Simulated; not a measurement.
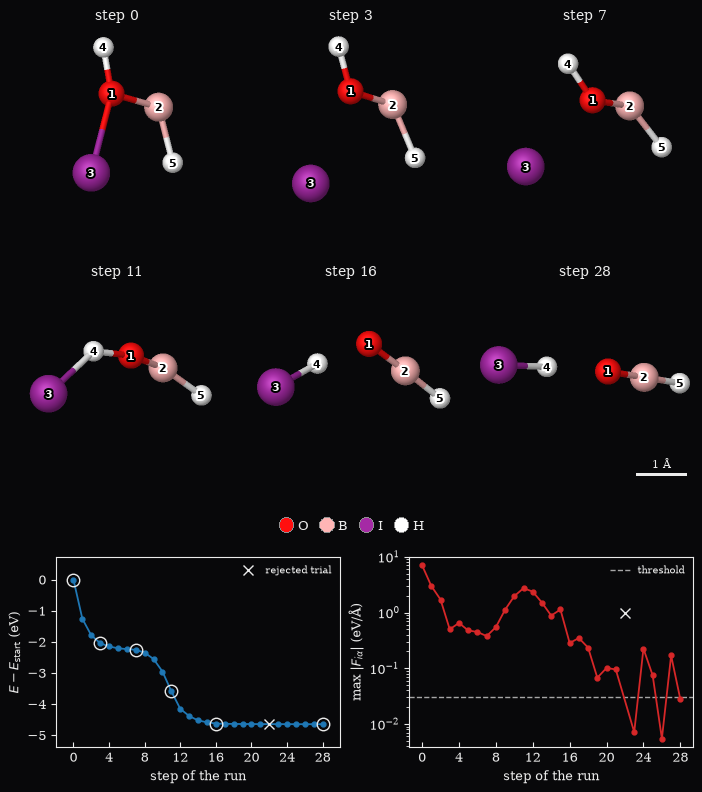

Frames of a relaxation of BH2OI, marked on the history of the run. Style: ball-and-stick. Shown from a free direction.

Method: RKS PBE-D4/def2-SVP.

Input
```yaml
crystal:
  periodic: [false, false, false]
  atoms:
    - {symbol: O, position_ang: [-0.527161, -0.938379, -0.297083]}
    - {symbol: B, position_ang: [0.402195, -0.082806, 0.136627]}
    - {symbol: I, position_ang: [-0.113185, -2.869298, 0.253077]}
    - {symbol: H, position_ang: [-1.360567, -0.530203, -0.553544]}
    - {symbol: H, position_ang: [1.469464, -0.478150, 0.479384]}
basis:
  gaussian: {orbitals: def2-SVP}
hamiltonian: {xc: pbe, dispersion: d4}
relax: {f_tol: 0.03, max_steps: 250}
```

Command:
```bash
dft run in.yaml --threads 2 --pin off --events-out ev --progress --plain --max-ram 4352MiB
```

Q: What happens along the run?

A: I3 moves most after the best rigid fit: 2.19 Å. By element the largest moves are I 2.19 Å, H 1.72 Å, O 0.88 Å, B 0.72 Å. Among the contacts that change: B2–I3 2.836 → 4.918 Å, O1–I3 2.050 → 3.707 Å, I3–H4 2.771 → 1.641 Å, O1–H4 0.963 → 2.066 Å. New bonds form, among them: I3–H4 (2.77 → 1.64 Å). Bonds break, among them: O1–H4 (0.96 → 2.07 Å), O1–I3 (2.05 → 3.71 Å). Bond angles that change, for instance: O1–B2–H5 120.4° → 179.9°. The energy falls by 4.644 eV in 27 accepted moves (28 points after the start). The largest force component goes from 7 to 0.028 eV/Å. The line search rejected the trial step at point 22 of the run, counted from 0. The forces were under the threshold at step 23 (counted from 0), but the run went on from there. Cost: 23 s on 2 threads of Arm Neoverse V2, on a shared host. From step 0 to 3: I3 moves most (0.57 Å), energy −2.037 eV. From step 3 to 7: I and H atoms move most (0.59 Å), energy −0.215 eV. From step 7 to 11: H4 moves most (0.78 Å), energy −1.336 eV. From step 11 to 16: H4 moves most (0.51 Å), energy −1.035 eV. From step 16 to 28: O1 moves most (0.56 Å), energy −0.020 eV.

```json
{"step": "0", "E − E(0), eV": "0.0000", "largest force component, eV/Å": "7.0290", "note": ""}
{"step": "1", "E − E(0), eV": "-1.2562", "largest force component, eV/Å": "2.9966", "note": ""}
{"step": "2", "E − E(0), eV": "-1.7863", "largest force component, eV/Å": "1.7089", "note": ""}
{"step": "3", "E − E(0), eV": "-2.0374", "largest force component, eV/Å": "0.4998", "note": ""}
{"step": "4", "E − E(0), eV": "-2.1455", "largest force component, eV/Å": "0.6496", "note": ""}
{"step": "5", "E − E(0), eV": "-2.2024", "largest force component, eV/Å": "0.4769", "note": ""}
{"step": "6", "E − E(0), eV": "-2.2298", "largest force component, eV/Å": "0.4481", "note": ""}
{"step": "7", "E − E(0), eV": "-2.2527", "largest force component, eV/Å": "0.3775", "note": ""}
{"step": "8", "E − E(0), eV": "-2.3428", "largest force component, eV/Å": "0.5457", "note": ""}
{"step": "9", "E − E(0), eV": "-2.5487", "largest force component, eV/Å": "1.1219", "note": ""}
{"step": "10", "E − E(0), eV": "-2.9508", "largest force component, eV/Å": "1.9681", "note": ""}
{"step": "11", "E − E(0), eV": "-3.5884", "largest force component, eV/Å": "2.7298", "note": ""}
{"step": "12", "E − E(0), eV": "-4.1494", "largest force component, eV/Å": "2.3685", "note": ""}
{"step": "13", "E − E(0), eV": "-4.3809", "largest force component, eV/Å": "1.5007", "note": ""}
{"step": "14", "E − E(0), eV": "-4.5220", "largest force component, eV/Å": "0.8795", "note": ""}
{"step": "15", "E − E(0), eV": "-4.5811", "largest force component, eV/Å": "1.1336", "note": ""}
{"step": "16", "E − E(0), eV": "-4.6232", "largest force component, eV/Å": "0.2845", "note": ""}
{"step": "17", "E − E(0), eV": "-4.6309", "largest force component, eV/Å": "0.3482", "note": ""}
{"step": "18", "E − E(0), eV": "-4.6341", "largest force component, eV/Å": "0.2344", "note": ""}
{"step": "19", "E − E(0), eV": "-4.6377", "largest force component, eV/Å": "0.0677", "note": ""}
{"step": "20", "E − E(0), eV": "-4.6382", "largest force component, eV/Å": "0.1014", "note": ""}
{"step": "21", "E − E(0), eV": "-4.6396", "largest force component, eV/Å": "0.0952", "note": ""}
{"step": "22", "E − E(0), eV": "-4.6285", "largest force component, eV/Å": "0.9698", "note": "rejected"}
{"step": "23", "E − E(0), eV": "-4.6412", "largest force component, eV/Å": "0.0072", "note": ""}
{"step": "24", "E − E(0), eV": "-4.6419", "largest force component, eV/Å": "0.2252", "note": ""}
{"step": "25", "E − E(0), eV": "-4.6427", "largest force component, eV/Å": "0.0745", "note": ""}
{"step": "26", "E − E(0), eV": "-4.6431", "largest force component, eV/Å": "0.0055", "note": ""}
{"step": "27", "E − E(0), eV": "-4.6432", "largest force component, eV/Å": "0.1697", "note": ""}
{"step": "28", "E − E(0), eV": "-4.6436", "largest force component, eV/Å": "0.0278", "note": ""}
```
